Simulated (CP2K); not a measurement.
# C2H3Al (ethynylalumane) at AM1

Aim: the energy change on altering one bond length of C2H3Al (ethynylalumane) at AM1, from 2 runs. 

The calculation is run with CP2K 2026.2.

7 further runs of the same task are left out: 6 that didn't finish, 1 set aside as unsound or not needed. Runs told in other sessions of the task aren't counted.

**1. The structure to begin with**

C2H3Al has 6 atoms, charge 0, and is taken as a singlet. As SMILES, `C#[C][AlH2]`. The coordinates come from a PBE0-D4/def2-TZVP relaxation.

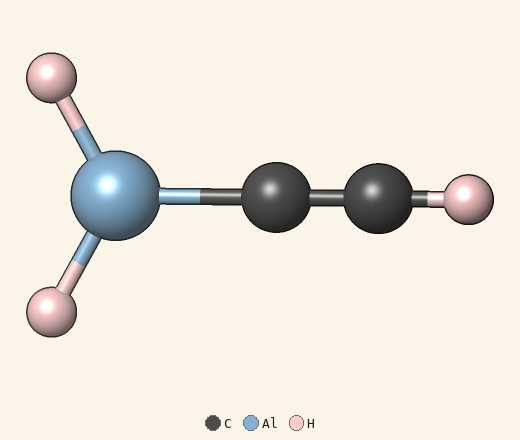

The structure, seen from a chosen angle (carbon dark grey, aluminium light blue, hydrogen pink).

**2. The energy at AM1**

run.inp

```
&GLOBAL
  PROJECT run
  RUN_TYPE ENERGY
  PRINT_LEVEL MEDIUM
&END GLOBAL
&FORCE_EVAL
  METHOD QUICKSTEP
  &DFT
    &QS
      METHOD AM1
      EPS_DEFAULT 1.0E-10
      &SE
        &COULOMB
          CUTOFF [angstrom] 50
          RC_RANGE [angstrom] 0
        &END COULOMB
        &EXCHANGE
          CUTOFF [angstrom] 50
          RC_RANGE [angstrom] 0
        &END EXCHANGE
      &END SE
    &END QS
    &POISSON
      PERIODIC NONE
      POISSON_SOLVER ANALYTIC
    &END POISSON
    &SCF
      SCF_GUESS ATOMIC
      EPS_SCF 1.0E-06
      MAX_SCF 30
      &OT
        MINIMIZER DIIS
        PRECONDITIONER FULL_ALL
      &END OT
      &OUTER_SCF
        EPS_SCF 1.0E-06
        MAX_SCF 10
      &END OUTER_SCF
    &END SCF
    &PRINT
      &MOMENTS
        PERIODIC F
        REFERENCE COM
        MAX_MOMENT 1
      &END MOMENTS
      &MO_CUBES
        NLUMO 1
        NHOMO -1
        WRITE_CUBE F
      &END MO_CUBES
      &HIRSHFELD OFF
      &END HIRSHFELD
    &END PRINT
  &END DFT
  &SUBSYS
    &CELL
      ABC 18.6 20.4 18.6
      PERIODIC NONE
    &END CELL
    &COORD
      C     -0.792800    -1.637600    -0.298100
      C     -0.266100    -0.564200    -0.106200
      Al     0.564800     1.124200     0.195000
      H     -1.257000    -2.583100    -0.467400
      H      1.356700     1.804700    -0.990500
      H      0.436600     1.792000     1.621000
    &END COORD
    &TOPOLOGY
      &CENTER_COORDINATES
      &END CENTER_COORDINATES
    &END TOPOLOGY
  &END SUBSYS
&END FORCE_EVAL
```

Launch:

```bash
$ OMP_NUM_THREADS=1 cp2k.psmp -i run.inp -o run.out
```

What it wrote:

```text
CP2K| version string:                                       CP2K version 2026.2
[...]
 GLOBAL| Method name                                                        CP2K
[...]
 GLOBAL| Run type                                                         ENERGY
[...]
                             - Atoms:                                          6
[...]
                             - Spherical basis functions:                     15
[...]
 Number of electrons:                                                         14
[...]
     1 OT DIIS     0.15E+00    0.0     0.53614401        -9.3758253948 -9.38E+00
[...]
     8 OT DIIS     0.15E+00    0.0     0.00000048       -12.6580469490 -1.19E-10
  *** SCF run converged in     8 steps ***
  Core-core repulsion energy [eV]:                            461.56520794768932
  Core Hamiltonian energy [eV]:                              -517.80112348933267
  Two-electron integral energy [eV]:                         -576.41411772547008
  Electronic energy [eV]:                                    -806.00818235206771
  Total energy [eV]:                                         -344.44297440437839
  Atomic reference energy [eV]:                               347.28774788577709
  Heat of formation [kcal/mol]:                                65.60204013635030
[...]
 SE_DIPOLE| Moment [Debye]         -0.02559430      -0.04938479      -0.00818258
 SE_DIPOLE| Derivative [a.u.]       0.00000000       0.00000000       0.00000000
 *** WARNING in qs_scf_post_se.F:140 :: Printing of MO cube files not ***
 *** implemented for Semi-Empirical method.                           ***
 ENERGY| Total FORCE_EVAL ( QS ) energy [hartree]            -12.658046949030432
[...]
```

Wall time 0.4 s (1 thread of Arm Neoverse V2, shared host).

**3. The distorted shape, same level**

job.inp

```
&force_eval
   method Quickstep
   &dft
      charge 0
      multiplicity 1
      &qs
         method AM1
         eps_default 1.0E-10
         &se
            &coulomb
               cutoff [angstrom] 50
               rc_range [angstrom] 0
            &end coulomb
            &exchange
               cutoff [angstrom] 50
               rc_range [angstrom] 0
            &end exchange
         &end se
      &end qs
      &poisson
         periodic NONE
         poisson_solver ANALYTIC
      &end poisson
      &scf
         scf_guess ATOMIC
         eps_scf 1.0E-06
         max_scf 40
         &ot ON
            minimizer CG
            preconditioner FULL_SINGLE_INVERSE
            linesearch 3PNT
         &end ot
         &outer_scf
            eps_scf 1.0E-06
            max_scf 10
         &end outer_scf
      &end scf
      &print
         &moments
            periodic F
            reference COM
            max_moment 1
         &end moments
         &mo_cubes
            nlumo 1
            nhomo -1
            write_cube F
         &end mo_cubes
         &hirshfeld OFF
         &end hirshfeld
      &end print
   &end dft
   &subsys
      &cell
         abc [angstrom] 19.2 21.7 18.6
         periodic NONE
      &end cell
      &coord
         C     -1.424834    -2.925668    -0.528378
         C     -0.266100    -0.564200    -0.106200
         Al     0.564800     1.124200     0.195000
         H     -1.889034    -3.871168    -0.697678
         H      1.356700     1.804700    -0.990500
         H      0.436600     1.792000     1.621000
      &end coord
      &topology
         &center_coordinates
         &end center_coordinates
      &end topology
   &end subsys
&end force_eval
&global
   project_name job
   run_type ENERGY
   print_level MEDIUM
&end global
```

Launch:

```bash
$ OMP_NUM_THREADS=1 cp2k.psmp job.inp > job.out
```

What it wrote:

```text
CP2K| version string:                                       CP2K version 2026.2
[...]
 GLOBAL| Method name                                                        CP2K
[...]
 GLOBAL| Run type                                                         ENERGY
[...]
                             - Atoms:                                          6
[...]
                             - Spherical basis functions:                     15
[...]
 Number of electrons:                                                         14
[...]
     1 OT CG       0.64E-01    0.0     0.35153519        -9.9670650614 -9.97E+00
[...]
    11 OT CG       0.30E+00    0.0     0.00000096       -12.1743375788 -2.07E-11
  *** SCF run converged in    11 steps ***
  Core-core repulsion energy [eV]:                            360.96775166859521
  Core Hamiltonian energy [eV]:                              -482.88581071990120
  Two-electron integral energy [eV]:                         -418.72502800757644
  Electronic energy [eV]:                                    -692.24832472368939
  Total energy [eV]:                                         -331.28057305509418
  Atomic reference energy [eV]:                               347.28774788577709
  Heat of formation [kcal/mol]:                               369.13425008297042
[...]
 SE_DIPOLE| Moment [Debye]          2.34053173       4.76666601       0.85173791
 SE_DIPOLE| Derivative [a.u.]       0.00000000       0.00000000       0.00000000
 *** WARNING in qs_scf_post_se.F:140 :: Printing of MO cube files not ***
 *** implemented for Semi-Empirical method.                           ***
 ENERGY| Total FORCE_EVAL ( QS ) energy [hartree]            -12.174337578765794
[...]
```

It took 0.99 s on 1 thread of Arm Neoverse V2, shared host.

**4. Results**

At AM1:

| quantity | value |
| --- | --- |
| first shape: total energy | -12.65805 Eh |
| first shape: dipole moment | 0.06 D |
| first shape: heat of formation | 65.6 kcal/mol |
| distorted shape: total energy | -12.17434 Eh |
| distorted shape: dipole moment | 5.38 D |
| distorted shape: heat of formation | 369.1 kcal/mol |
| energy change with the C1–C2 bond stretched from 1.211 to 2.664 Å | 13.162 eV |

In words: One bond (distorted shape) is far stretched, which a spin-restricted single reference describes badly. With the C1–C2 bond stretched from 1.211 to 2.664 Å the energy rises by 13.16 eV (1270 kJ/mol). The first shape isn't relaxed at this level, so the change isn't measured from a minimum. A restricted reference can't describe the breaking bond well at this length.
